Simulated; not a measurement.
# MoS2 monolayer (2H): phonon inputs changed, part 2 of 2

Aim: a phonon run on MoS2 monolayer (2H) at the usual settings, then tests of other inputs against it.

DFT PBEsol, scalar-relativistic, plane waves, PAW.

So far, highest frequency on the path or at a solved wavevector (cm⁻¹): step 2 (the dispersion) 472.

## (3) Test: a typed displacement of 0.03 Å

The change under test: a typed displacement of 0.03 Å. A short step drowns in force noise and a long one picks up anharmonic terms. Against the base run the input also has finite displacements, to which this key belongs, in place of linear response, in a 2×2×1 supercell and no Raman tensors.

input.yaml

```yaml
crystal:
  lattice:
    - [3.1404959699, 0.0, 0.0]
    - [-1.5702479849, 2.7197492904, 0.0]
    - [0.0, 0.0, 30.0]
  atoms:
    - { symbol: Mo, position: [0.3333333333, 0.6666666667, 0.3333333333] }
    - { symbol: S, position: [0.6666666667, 0.3333333333, 0.3852798274] }
    - { symbol: S, position: [0.6666666667, 0.3333333333, 0.2813868392] }
  periodic: [true, true, false]
kpoints:
  mp_grid: { grid: [12, 12, 1] }
hamiltonian:
  xc: pbesol
scf:
  occupations: { method: fixed }
output:
  eigenvalues: true
phonons:
  method: fd
  dielectric: true
  supercell: [2, 2, 1]
  temperatures: { t_max: 1000, t_step: 50 }
  qpath:
    path:
      - [0.0, 0.0, 0.0]
      - [0.5, 0.0, 0.0]
      - [0.33333333, 0.33333333, 0.0]
      - [0.0, 0.0, 0.0]
    npoints: 10
  isolated: true
  amplitude: 0.03
```

On the command line:

```bash
> dft run input.yaml --threads 8 --pin off --max-ram 14336MiB --backend cpu --events-out ev --progress --plain --runs-dir out
```

Numbers of over 12 decimals in the logs are rounded to 6 here.

Output:

```text
[...]
Crystal: 12 atoms, lattice volume = 1024.963 Å³
Basis set: ecut = 420 eV, 20069 PW (Γ), exchange–correlation on 90×90×432 points (8 copies of the dense FFT grid, shifted against one another)
Bands: 64, of which v1, the nominal top of the filled ones, is band 52 counted from 1 (51 counted from 0)
Symmetry: 48 space group operations
k-points: 7 of 36 (time reversal used)
[...]
SCF iter   1: F=—  HF=-26680.568697 eV  |F-HF|=—  |Δ(HF+E_count)|=         —  Δρ=6.00e-8  dr2=6.69e-11  ethr=9.62e-12  ⟨swp⟩=3.0  Hψ=986  notcnv=0
[...]
SCF iter   2: F=-26680.568697 eV  HF=-26680.568697 eV  |F-HF|=6.55e-11  |Δ(HF+E_count)|=  3.38e-10  Δρ=4.49e-8  dr2=2.90e-11  ethr=1.00e-12  ⟨swp⟩=6.0  Hψ=1712  notcnv=0
SCF 1 converged in 2 iterations: F = -26680.568697 eV  dr2 = 2.90e-11
[...]
Crystal: 3 atoms, lattice volume = 256.241 Å³
Basis set: ecut = 420 eV, 4961 PW (Γ), exchange–correlation on 48×48×432 points (8 copies of the dense FFT grid, shifted against one another)
Bands: 17, of which v1, the nominal top of the filled ones, is band 13 counted from 1 (12 counted from 0)
Symmetry: 12 space group operations
k-points: 43 of 144 (irreducible under 2 space group operations, time reversal used)
[...]
iter 1 solved again at ethr=4.10e-7 eV; its pass at ethr=3.10e-3 eV (dr2=1.07e-4 eV) is discarded
SCF iter   1: F=—  HF=-6670.142178 eV  |F-HF|=—  |Δ(HF+E_count)|=         —  Δρ=1.24e-6  dr2=2.00e-9  ethr=4.10e-7  ⟨swp⟩=5.5  Hψ=8397  notcnv=0  defer=86
eigensolver tolerance schedule: the retry pair's looser diagonalisation over-reported the residual by 53372.33 of it (diagonalisation noise at an unbounded share of the residual, at the tolerance the schedule requests for it); recorded, not acted on — ethr = c·dr2/N_el stays at c = 1.0e-1
[...]
SCF iter   2: F=—  HF=-6670.142174 eV  |F-HF|=—  |Δ(HF+E_count)|=   3.91e-6  Δρ=1.03e-6  dr2=7.68e-9  ethr=7.68e-12  ⟨swp⟩=7.5  Hψ=3629  notcnv=0  defer=86
[...]
SCF iter   5: F=-6670.142174 eV  HF=-6670.142174 eV  |F-HF|=9.09e-11  |Δ(HF+E_count)|=    0.00e0  Δρ=2.65e-7  dr2=9.87e-11  ethr=1.00e-12  ⟨swp⟩=11.9  Hψ=4208  notcnv=0
SCF 2 converged in 5 iterations: F = -6670.142174 eV  dr2 = 9.87e-11
[...]
Bands: 14, of which v1, the nominal top of the filled ones, is band 13 counted from 1 (12 counted from 0)
k-points: 56
[...]
Eigensolver: Dense (56 Hₖ)
SCF iter   1: F=—  HF=-6670.135744 eV  |F-HF|=—  |Δ(HF+E_count)|=         —  Δρ=8.61e-5  dr2=3.71e-6  ethr=1.00e-1
[...]
SCF iter   4: F=-6670.135746 eV  HF=-6670.135746 eV  |F-HF|=5.74e-10  |Δ(HF+E_count)|=   1.23e-6  Δρ=2.33e-6  dr2=6.13e-9  ethr=3.91e-9
SCF 1 converged in 4 iterations: F = -6670.135746 eV  dr2 = 6.13e-9
[...]
Symmetry: 1 space group operations
k-points: 20 of 36 (time reversal used)
[...]
SCF iter  13: F=-26680.556611 eV  HF=-26680.556611 eV  |F-HF|=9.09e-11  |Δ(HF+E_count)|=  6.91e-11  Δρ=5.72e-8  dr2=9.42e-11  ethr=1.00e-12  ⟨swp⟩=7.5  Hψ=6284  notcnv=0
SCF 2 converged in 13 iterations: F = -26680.556611 eV  dr2 = 9.42e-11
Symmetry: 2 space group operations
k-points: 13 of 36 (time reversal used)
[...]
SCF iter  13: F=-26680.562789 eV  HF=-26680.562789 eV  |F-HF|=2.87e-10  |Δ(HF+E_count)|=  7.28e-11  Δρ=5.87e-8  dr2=9.16e-11  ethr=1.00e-12  ⟨swp⟩=6.0  Hψ=3293  notcnv=0
SCF 3 converged in 13 iterations: F = -26680.562789 eV  dr2 = 9.16e-11
[...]
SCF iter   8: F=-26680.563010 eV  HF=-26680.563010 eV  |F-HF|=2.55e-11  |Δ(HF+E_count)|=  1.82e-11  Δρ=7.19e-8  dr2=8.47e-11  ethr=1.00e-12  ⟨swp⟩=5.9  Hψ=4621  notcnv=0
SCF 4 converged in 8 iterations: F = -26680.563010 eV  dr2 = 8.47e-11
[...]
SCF converged after 2 iterations
Free energy (F): -26680.568697 eV
[...]
Internal energy: -26680.568697 eV  (E = F + TS)
E sigma→0 (E₀):  -26680.568697 eV
Fermi energy:    -5.968596 eV
[...]
--- Forces (eV/Å), atoms counted from 1 ---
  atom   1  Mo    -0.00000000     0.00000000    -0.00000000
  atom   2  S      0.00000000     0.00000000    -0.00005052
  atom   3  S     -0.00000000     0.00000000     0.00005052
  atom   4  Mo    -0.00000000     0.00000000    -0.00000000
  atom   5  S      0.00000000     0.00000000    -0.00005052
  atom   6  S     -0.00000000     0.00000000     0.00005052
  atom   7  Mo     0.00000000     0.00000000    -0.00000000
  atom   8  S      0.00000000     0.00000000    -0.00005052
  atom   9  S      0.00000000     0.00000000     0.00005052
  atom  10  Mo    -0.00000000     0.00000000    -0.00000000
  atom  11  S      0.00000000     0.00000000    -0.00005052
  atom  12  S     -0.00000000     0.00000000     0.00005052
  max |Σ_I F_I| component: 3.68e-16 eV/Å
--- Band table (eV; the first three rows and the last of 7) ---
  k-point 0: bands = [... 48 lower, -6.6206, -6.6206, -6.6206, -6.0406, -3.5623, -3.5623, -3.5623, -3.0715, ... 8 higher]
  k-point 1: bands = [... 48 lower, -6.8016, -6.4543, -6.4543, -6.0835, -3.6063, -3.5635, -3.5635, -3.2453, ... 8 higher]
  k-point 2: bands = [... 48 lower, -6.9946, -6.4549, -6.4549, -6.3011, -3.6412, -3.6412, -3.6283, -3.6042, ... 8 higher]
  k-point 6: bands = [... 48 lower, -6.7734, -6.7734, -6.7734, -5.9686, -4.1621, -4.0094, -4.0094, -4.0094, ... 8 higher]
--- Phonons: 3 displaced members + reference (amplitude 0.03 Å, Σ member SCF iterations 34) ---
  symmetry images taken by strict's conditions (phonons.symmetry_images: auto; settled by no image being taken that strict refuses)
  ASR residual: 5.780e-3 → 0.000e0 eV/Å²; symmetrization residual: 2.116e-3 eV/Å²
  largest component of a force at the reference: 5.1e-5 eV/Å
  ASR residual per site (eV/Å²): 5.78e-3 2.87e-3 2.87e-3
  Γ frequencies (cm⁻¹): 0.00 0.00 0.00 285.68 285.68 386.47 386.47 406.82 472.35
  Unit cell's response to a homogeneous field: 3 representative field directions (Σ response iterations 15)
  ε∞ (high-frequency dielectric tensor):
        3.833206     0.000000    -0.000000
       -0.000000     3.833206    -0.000000
       -0.000000    -0.000000     1.170104
[...]
6.763782     0.000000    -0.000000
       -0.000000     6.763782    -0.000000
       -0.000000    -0.000000     0.406094
[...]
Born effective charges Z* (e; rows j = field, columns β = displacement):
    site 0:
        -1.13173   -0.00000    0.00000
        -0.00000   -1.13173   -0.00000
         0.00000   -0.00000   -0.08099
    site 1:
         0.56586    0.00000   -0.00000
        -0.00000    0.56586   -0.00000
        -0.00000   -0.00000    0.04050
    site 2:
         0.56586    0.00000    0.00000
         0.00000    0.56586    0.00000
        -0.00000    0.00000    0.04050
  Z* charge neutrality: 7.969e-4 e pre-enforcement
  solved inside a basis spanned on the 12×12×1 k-mesh, on 14×14×1 k-points transformed towards the longest dipole: ε∞ is read to err by 1.2e-2, Z* by 1.5e-2 e; Z* is corrected for what the basis lacks
  optical modes at Γ without the LO–TO term, one row a degenerate level:
      ω (cm⁻¹)  modes    IR ((D/Å)²/amu)
        285.68      2             0.0000
        386.47      2             1.5376
        406.82      1             0.0000
        472.35      1             0.0039
[...]
```

The job ended after 63 s (8 threads of Arm Neoverse V2, shared host; peak memory 3.1 GiB; 7.9 min of CPU time).

This step gave:

| Item | Value |
| --- | --- |
| atoms in the supercell | 12 |
| sum-rule residual before enforcement | 0.005780 eV/Å² |
| miss of the charge sum rule | 7.97e-4 e |
| estimated error of the dielectric tensor | 0.01194 |
| estimated error of the Born charges | 0.01488 e |
| highest frequency on the path or at a solved wavevector | 472.3 cm⁻¹ |
| mean frequency | 294.5 cm⁻¹ |
| highest optical mode at the zone centre (no LO-TO term) | 472.4 cm⁻¹ |

Without the LO-TO term. Patterns of degenerate modes are one choice out of their space. Modes at Γ, with each element's share of the kinetic energy:

| mode | frequency (cm⁻¹) | symmetry | Mo % | S % |
| --- | --- | --- | --- | --- |
| 1 | 0.0 | acoustic | 60 | 40 |
| 2 | 0.0 | acoustic | 60 | 40 |
| 3 | 0.0 | acoustic | 60 | 40 |
| 4 | 285.7 | E'' | 0 | 100 |
| 5 | 285.7 | E'' | 0 | 100 |
| 6 | 386.5 | E' | 40 | 60 |
| 7 | 386.5 | E' | 40 | 60 |
| 8 | 406.8 | A1' | 0 | 100 |
| 9 | 472.4 | A2'' | 40 | 60 |

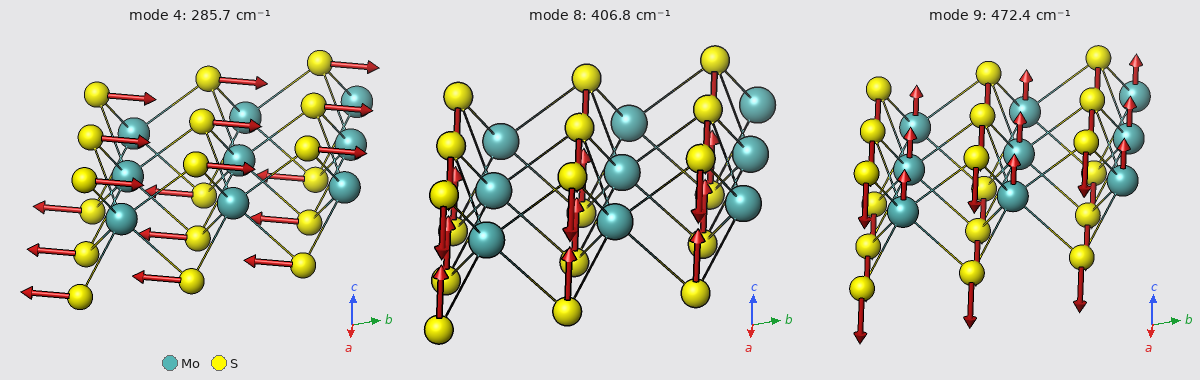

Displacement patterns of modes 4, 8 and 9 at Γ; arrows are exaggerated. 3×3×1 cells are drawn.

With finite displacements and a typed displacement of 0.03 Å in place of linear response, the modes at Γ move by up to 0.1 cm⁻¹.

## (4) Test: cold smearing 0.2 eV

The change under test: cold smearing 0.2 eV. Smearing changes how the states near the Fermi level or the gap screen a displacement. Against the base run the input also has a 2×2×1 q mesh and no Raman tensors.

Edit input.yaml of step 3 so:

```diff
@@ -15,3 +15,3 @@
 scf:
-  occupations: { method: fixed }
+  occupations: { method: cold, width: 0.2 }
 output:
@@ -19,5 +19,5 @@
 phonons:
-  method: fd
+  method: dfpt
   dielectric: true
-  supercell: [2, 2, 1]
+  qmesh: [2, 2, 1]
   temperatures: { t_max: 1000, t_step: 50 }
@@ -31,2 +31 @@
   isolated: true
-  amplitude: 0.03
```

Output:

```text
[...]
Crystal: 3 atoms, lattice volume = 256.241 Å³
Basis set: ecut = 420 eV, 4961 PW (Γ), exchange–correlation on 48×48×432 points (8 copies of the dense FFT grid, shifted against one another)
Bands: 17, of which v1, the nominal top of the filled ones, is band 13 counted from 1 (12 counted from 0)
Symmetry: 12 space group operations
k-points: 43 of 144 (irreducible under 2 space group operations, time reversal used)
[...]
SCF iter   1: F=—  HF=-6670.138956 eV  |F-HF|=—  |Δ(HF+E_count)|=         —  Δρ=3.34e-3  dr2=3.77e-2  ethr=1.77e-3  ⟨swp⟩=13.6  Hψ=7211  notcnv=0
[...]
SCF iter   9: F=-6670.142174 eV  HF=-6670.142174 eV  |F-HF|=2.86e-10  |Δ(HF+E_count)|=   5.01e-9  S|Δr|=    0.00e0  Δρ=9.50e-8  dr2=2.78e-11  ethr=1.00e-12  ⟨swp⟩=16.4  Hψ=7213  notcnv=0
SCF 1 converged in 9 iterations: F = -6670.142174 eV  dr2 = 2.78e-11
[...]
Bands: 14, of which v1, the nominal top of the filled ones, is band 13 counted from 1 (12 counted from 0)
k-points: 56
[...]
Eigensolver: Dense (56 Hₖ)
SCF iter   1: F=—  HF=-6670.135744 eV  |F-HF|=—  |Δ(HF+E_count)|=         —  Δρ=8.62e-5  dr2=3.71e-6  ethr=1.00e-1
[...]
SCF iter   4: F=-6670.135746 eV  HF=-6670.135746 eV  |F-HF|=4.89e-10  |Δ(HF+E_count)|=   1.32e-6  S|Δr|=  1.16e-12  Δρ=2.34e-6  dr2=6.05e-9  ethr=3.98e-9
SCF 1 converged in 4 iterations: F = -6670.135746 eV  dr2 = 6.05e-9
[...]
NSCF: frozen V_eff on 19 k-points
[...]
SCF converged after 9 iterations
Stability not checked: this state was not tested for a lower state beside it, because cold or Methfessel-Paxton smearing, or corrected tetrahedra, fill the levels in a way that the test cannot read (fill_not_monotonic; see scf.lower_state_search)
Free energy (F): -6670.142174 eV
F+E_penalty+E_count: -6670.142174 eV  (lagrangian_ev)
[...]
Internal energy: -6670.142174 eV  (E = F + TS)
E sigma→0 (E₀):  -6670.142174 eV
Fermi energy:    -4.927169 eV
Step filling:    the computed levels leave a gap of 1.8065 eV = 9.0 smearing widths at the electron count; against every level under it full and every level over it empty, smearing changes F+E_penalty+E_count by +7.67e-12 meV and its σ→0 estimate by -1.48e-9 meV
[...]
--- Band table (eV; the first three rows and the last of 43) ---
  k-point 0: bands = [... 9 lower, -7.8161, -7.4269, -7.4269, -6.0406, -3.0715, -3.0715, -2.7949, -2.7949]
  k-point 1: bands = [... 9 lower, -8.2929, -7.5998, -7.1150, -6.0835, -3.2189, -3.1069, -2.9204, -2.8818]
  k-point 2: bands = [... 9 lower, -8.1509, -8.0052, -7.0303, -6.3011, -3.6042, -3.2856, -3.2093, -2.4506]
  k-point 42: bands = [... 9 lower, -9.2861, -8.9547, -7.5992, -6.4850, -3.6960, -2.9767, -2.8226, -1.1739]
[...]
ASR residual: 1.716e-5 → 0.000e0 eV/Å²; symmetrization residual: 3.053e-5 eV/Å²
  ASR residual per site (eV/Å²): 1.72e-5 1.31e-5 1.31e-5
  Γ frequencies (cm⁻¹): 0.00 0.00 0.00 285.69 285.69 386.45 386.45 406.71 472.22
  ε∞ (high-frequency dielectric tensor):
        3.833206     0.000000    -0.000000
       -0.000000     3.833206    -0.000000
       -0.000000    -0.000000     1.170104
[...]
6.763781     0.000000    -0.000000
       -0.000000     6.763781    -0.000000
       -0.000000    -0.000000     0.406094
[...]
Born effective charges Z* (e; rows j = field, columns β = displacement):
    site 0:
        -1.13173   -0.00000    0.00000
         0.00000   -1.13173   -0.00000
         0.00000   -0.00000   -0.08099
    site 1:
         0.56586    0.00000   -0.00000
        -0.00000    0.56586   -0.00000
        -0.00000   -0.00000    0.04050
    site 2:
         0.56586    0.00000    0.00000
         0.00000    0.56586    0.00000
        -0.00000    0.00000    0.04050
  Z* charge neutrality: 7.968e-4 e pre-enforcement
[...]
optical modes at Γ without the LO–TO term, one row a degenerate level:
      ω (cm⁻¹)  modes    IR ((D/Å)²/amu)
        285.69      2             0.0000
        386.45      2             1.5376
        406.71      1             0.0000
        472.22      1             0.0039
--- Phonons (arbitrary-q DFPT): 2 irreducible q on the 2×2×1 mesh ---
[...]
interpolated dispersion: 31 rows × 9 modes
[...]
```

It took 53 s on 8 threads; peak memory 1.3 GiB.

Numbers from this step:

```yaml
sum_rule_residual_before_enforcement: 1.72e-5 eV/Å²
highest_frequency_on_the_path_or_at_a_solved_wavevector: 472.2 cm⁻¹
mean_frequency: 294.4 cm⁻¹
highest_optical_mode_at_the_zone_centre_no_lo_to_term: 472.2 cm⁻¹
lowest_mode_on_the_q_mesh_acoustic_modes_at_gamma_apart: 156.5 cm⁻¹
```

Frequencies (cm⁻¹) solved at each irreducible wavevector; negative means imaginary. Frequencies by wavevector, by row:

```
q in reciprocal lattice units  star  mode 1  mode 2  mode 3  mode 4  mode 5  mode 6  mode 7  mode 8  mode 9
                        0 0 0     1       0       0       0   285.7   285.7   386.4   386.4   406.7   472.2
                     0 -0.5 0     3   156.5   171.9   235.9     307   334.4   353.6     368   388.5   409.7
```

Without the LO-TO term. Patterns of degenerate modes are one choice out of their space. The modes at Γ (shares of kinetic energy by element, %):

```
mode  frequency (cm⁻¹)  symmetry  Mo %  S %
   1               0.0  acoustic    60   40
   2               0.0  acoustic    60   40
   3               0.0  acoustic    60   40
   4             285.7       E''     0  100
   5             285.7       E''     0  100
   6             386.4        E'    40   60
   7             386.4        E'    40   60
   8             406.7       A1'     0  100
   9             472.2      A2''    40   60
```

With cold smearing 0.2 eV the modes at Γ move by less than 0.1 cm⁻¹. The gap is many times the width, so the smearing changes the occupations by next to nothing.

## (5) Test: a key typed from memory

The change under test: a key typed from memory. Against the base run the input also has no Raman tensors, no q mesh and a cap on SCF iterations.

input.yaml, the sections that differ from step 4:

```yaml
scf:
  occupations: { method: fixed }
  max_iter: 100
phonons:
  method: dfpt
  dielectric: true
  qgrid: [2, 2, 2]
# crystal, kpoints, hamiltonian, output: as in step 4
```

Output:

```text
Error: YAML parse error: error: line 23 column 3: unknown field `qgrid`, expected one of method, supercell, amplitude, qpath, qmesh, interpolated_qmesh, qpoints, eigenvectors, temperatures, dr2_threshold, exx_dynamical_matrix_threshold, symmetry_images, mixed_precision, dielectric, raman, dynamical_quadrupoles, non_analytic_term, field_mesh, carrier_screening, isolated, response_accuracy, lo_to_directions, rigid_moti [...]
  --> <input>:23:3
   |
21 |   method: dfpt
22 |   dielectric: true
23 |   qgrid: [2, 2, 2]
   |   ^ unknown field `qgrid`, expected one of method, supercell, amplitude, qpath, qmesh, interpolated_qmesh, qpoints, eigenvectors, temperatures, dr2_threshold, exx_dynamical_matrix_threshold, symmetry_images, mixed_precision, dielectric, raman, dynamical_quadrupoles, non_analytic_term, field_mesh, carrier_screening, isolated, response_accuracy, lo_to_directions, rigid_motions, displaced_sites, displacement_patterns, masses, electron_phonon_deformation_potentials, third_order, lattice_thermal_conductivity, electrical_resistivity, superconductivity, electron_phonon_force_constants, electron_occupations, carrier_mobility, self_consistent, thermal_expansion, commensurate_couplings
```

Run time: 0.01 s. Hardware: 8 threads; peak memory 0.08 GiB.

The input was rejected at the start.

The program's message: “Error: YAML parse error: error: line 23 column 3: unknown field `qgrid`, expected one of method, supercell, amplitude, qpath, qmesh, interpolated_qmesh, qpoints, eigenvectors, temperatures, dr2_thresh …”

A key was misspelt on purpose.

## (6) Results

```
highest optical mode at the zone centre (no LO-TO term), base                           : 472 cm⁻¹
lowest optical zone-centre mode, base                                                   : 286 cm⁻¹
highest optical mode at the zone centre (no LO-TO term), a typed displacement of 0.03 Å : 472 cm⁻¹
lowest optical zone-centre mode, a typed displacement of 0.03 Å                         : 286 cm⁻¹
highest optical mode at the zone centre (no LO-TO term), cold smearing 0.2 eV           : 472 cm⁻¹
lowest optical zone-centre mode, cold smearing 0.2 eV                                   : 286 cm⁻¹
```

**Reading.** With finite displacements and a typed displacement of 0.03 Å in place of linear response, the modes at Γ move by up to 0.1 cm⁻¹. With cold smearing 0.2 eV the modes at Γ move by less than 0.1 cm⁻¹. The gap is many times the width, so the smearing changes the occupations by next to nothing. With a key typed from memory the run was refused at the start: a misspelt key. In a sheet or slab the interpolated bending branch near Γ is rough, since the rotational sum rule isn't imposed. Dielectric tensors refer to the cell with its vacuum. The program warns that the interpolation holds no quadrupole term, so branches close to Γ can be off in this crystal. The starting cell was built on a prototype and not taken from a measurement. These are harmonic frequencies at zero temperature: anharmonic shifts, linewidths and thermal expansion are left out.

[Logs are printed without paths, hosts, clocks, repeated set-up lines and the standing remarks that a program may print on its own settings, such as how far it seeks lower states.]

[Hosts, paths, dates, database ids (printed as entryN), source tags and the programs' standing remarks are cut or masked in the printed files.]
